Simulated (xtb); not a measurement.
## CH3ClF2Ge: frequency calculation (part 1 of 2)

System: CH3ClF2Ge.
Method: GFN2-xTB, GBSA solvent toluene (xtb 6.7.1).

The geometry was optimised with GFN2-xTB/GBSA(toluene).

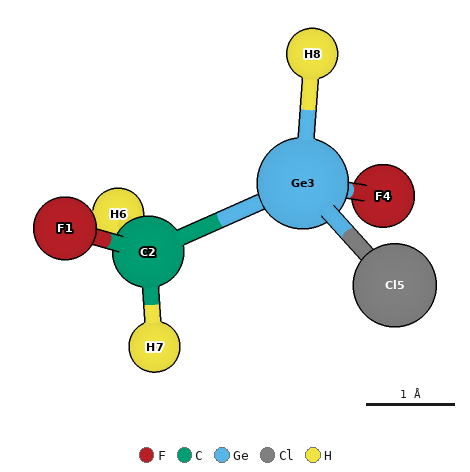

Figure 1. The structure as given in the input (ball-and-stick view, seen at a tilt; atoms are numbered from 1 in the order of the input). Sticks mark near contacts. Bond lengths as drawn: Cl–Ge 2.09 Å, C–F 1.37 Å, C–Ge 2.02 Å, C–H 1.09 Å, F–Ge 1.79 Å and Ge–H 1.51 Å.

**Input (input.xyz)**
```
8

F     -0.173116     0.645376     1.978963
C      0.577710     0.420377     0.849822
Ge    -0.560389    -0.438381    -0.577637
F      0.697621    -0.958223    -1.735855
Cl    -1.746190     0.912114    -1.645404
H      1.406855    -0.231119     1.133897
H      0.958666     1.388015     0.510447
H     -1.251847    -1.751790    -0.290783
```

Launched with:
```bash
xtb input.xyz --hess --gfn 2 --json --chrg 0 --gbsa toluene | tee run.log
```

**Output**
```
* xtb version 6.7.1
   ID    Z sym.   atoms
    1    9 F      1, 4
    2    6 C      2
    3   32 Ge     3
    4   17 Cl     5
    5    1 H      6-8

           -------------------------------------------------
          |                Calculation Setup                |
           -------------------------------------------------

          program call               : xtb input.xyz --hess --gfn 2 --json --chrg 0 --gbsa toluene
          coordinate file            : input.xyz
          omp threads                :                     1

           -------------------------------------------------
          |                 G F N 2 - x T B                 |
           -------------------------------------------------

      * Hamiltonian:
        H0-scaling (s, p, d)           1.850000    2.230000    2.230000
        zeta-weighting                 0.500000
      * Dispersion:
        s8                             2.700000
        a1                             0.520000
        a2                             5.000000
        s9                             5.000000
      * Repulsion:
        kExp                           1.500000    1.000000
        rExp                           1.000000
      * Coulomb:
        alpha                          2.000000
        third order                    shell-resolved
        anisotropic                    true
        a3                             3.000000
        a5                             4.000000
        cn-shift                       1.200000
        cn-exp                         4.000000
        max-rad                        5.000000

      * Solvation model:               GBSA
        Solvent                        toluene
        Parameter file                 internal GFN2-xTB/GBSA
        Dielectric constant                7.0000E+00
        Reference state                gsolv [1 M gas/solution]
        Free energy shift                  4.5239E-03 Eh       2.8388E+00 kcal/mol
        Temperature                        2.9815E+02 K
        Density                            8.6700E-01 kg/L
        Solvent mass                       9.2140E+01 g/mol
        Interaction kernel             Still
        Born radius scaling (c1)           1.5686E+00
        Born radii integrator          GBOBC
        Born offset                        0.0000E+00 a0       0.0000E+00 AA
        H-bond correction              false
        Ion screening                  false
        Surface tension                    1.0000E-05 Eh       1.5569E+01 dyn/cm
        Grid points                               230 per atom

          ...................................................
          :                      SETUP                      :
          :.................................................:
          :  # basis functions                  35          :
          :  # atomic orbitals                  33          :
          :  # shells                           15          :
          :  # electrons                        32          :
          :  max. iterations                   250          :
          :  Hamiltonian                  GFN2-xTB          :
          :  restarted?                      false          :
          :  GBSA solvation                   true          :
          :  PC potential                    false          :
          :  electronic temp.          300.0000000     K    :
          :  accuracy                    1.0000000          :
          :  -> integral cutoff          0.2500000E+02      :
          :  -> integral neglect         0.1000000E-07      :
          :  -> SCF convergence          0.1000000E-05 Eh   :
          :  -> wf. convergence          0.1000000E-03 e    :
          :  Broyden damping             0.4000000          :
          :  net charge                          0          :
          :  unpaired electrons                  0          :
          ...................................................

 iter      E             dE          RMSdq      gap      omega  full diag
   1    -19.4189753 -0.194190E+02  0.746E+00    5.33       0.0  T
   2    -19.3323631  0.866122E-01  0.863E+00    7.56       1.0  T
   3    -19.7568132 -0.424450E+00  0.326E+00    6.43       1.0  T
   4    -19.7554428  0.137038E-02  0.993E-01    6.49       1.0  T
   5    -19.7602959 -0.485313E-02  0.283E-01    6.37       1.0  T
   6    -19.7603801 -0.841279E-04  0.146E-01    6.38       1.0  T
   7    -19.7604007 -0.206500E-04  0.577E-02    6.38       1.0  T
   8    -19.7604082 -0.751377E-05  0.253E-02    6.39       1.4  T
   9    -19.7604095 -0.123308E-05  0.136E-02    6.39       2.6  T
  10    -19.7604103 -0.843399E-06  0.383E-03    6.39       9.2  T
  11    -19.7604103 -0.972939E-08  0.123E-03    6.39      28.9  T
  12    -19.7604103 -0.137851E-08  0.336E-04    6.39     105.3  T
  13    -19.7604103 -0.169102E-09  0.224E-04    6.39     157.5  T

   *** convergence criteria satisfied after 13 iterations ***

         #    Occupation            Energy/Eh            Energy/eV
      -------------------------------------------------------------
         1        2.0000           -1.0704920             -29.1296
       ...           ...                  ...                  ...
        10        2.0000           -0.5083050             -13.8317
        11        2.0000           -0.5017025             -13.6520
        12        2.0000           -0.4823476             -13.1253
        13        2.0000           -0.4740822             -12.9004
        14        2.0000           -0.4674736             -12.7206
        15        2.0000           -0.4590559             -12.4915
        16        2.0000           -0.4418062             -12.0222 (HOMO)
        17                         -0.2070540              -5.6342 (LUMO)
        18                         -0.1438690              -3.9149
        19                         -0.1152772              -3.1369
        20                         -0.0642370              -1.7480
        21                         -0.0041361              -0.1125
       ...                                ...                  ...
        33                          1.1343305              30.8667
      -------------------------------------------------------------
                  HL-Gap            0.2347522 Eh            6.3879 eV
             Fermi-level           -0.3244301 Eh           -8.8282 eV

 SCC (total)                   0 d,  0 h,  0 min,  0.007 sec
 SCC setup                      ...        0 min,  0.000 sec (  3.109%)
 Dispersion                     ...        0 min,  0.000 sec (  0.458%)
 classical contributions        ...        0 min,  0.000 sec (  0.201%)
 integral evaluation            ...        0 min,  0.001 sec ( 14.879%)
 iterations                     ...        0 min,  0.004 sec ( 52.509%)
 molecular gradient             ...        0 min,  0.002 sec ( 27.031%)
 printout                       ...        0 min,  0.000 sec (  1.662%)

         :::::::::::::::::::::::::::::::::::::::::::::::::::::
         ::                     SUMMARY                     ::
         :::::::::::::::::::::::::::::::::::::::::::::::::::::
         :: total energy             -19.703709410392 Eh    ::
         :: total w/o Gsasa/hb       -19.699938616539 Eh    ::
         :: gradient norm              0.000045575437 Eh/a0 ::
         :: HOMO-LUMO gap              6.387931819606 eV    ::
         ::.................................................::
         :: SCC energy               -19.760406486861 Eh    ::
         :: -> isotropic ES            0.024402945959 Eh    ::
         :: -> anisotropic ES         -0.000165712835 Eh    ::
         :: -> anisotropic XC         -0.002940255353 Eh    ::
         :: -> dispersion             -0.004460093955 Eh    ::
         :: -> Gsolv                  -0.008297736359 Eh    ::
         ::    -> Gelec               -0.004526942507 Eh    ::
         ::    -> Gsasa               -0.008294673724 Eh    ::
         ::    -> Ghb                  0.000000000000 Eh    ::
         ::    -> Gshift               0.004523879872 Eh    ::
         :: repulsion energy           0.056697076469 Eh    ::
         :: add. restraining           0.000000000000 Eh    ::
         :: total charge               0.000000000000 e     ::
         :::::::::::::::::::::::::::::::::::::::::::::::::::::

           -------------------------------------------------
          |                Numerical Hessian                |
           -------------------------------------------------
step length          :   0.00500
SCC accuracy         :   0.30000
Hessian scale factor :   1.00000
frozen atoms in %    :   0.00000    0
RMS gradient         :   0.00005
estimated CPU  time      0.00 min

writing file <hessian>.

 projected vibrational frequencies (cm⁻¹)
eigval :       -0.00    -0.00    -0.00     0.00     0.00     0.00
eigval :       37.96   103.61   141.87   156.33   250.07   368.31
eigval :      419.87   534.18   560.68   591.05   735.11  1013.89
eigval :     1157.29  1208.86  1384.02  1865.74  2930.32  2953.45
           -------------------------------------------------
          |                Property Printout                |
           -------------------------------------------------

    * Orbital Energies and Occupations
```

The xtb run behind this (8 atoms in its input) took 0.33 s (wall time) on one thread of Intel Xeon Platinum 8488C (Sapphire Rapids). The host was shared with other jobs, which can slow a run.
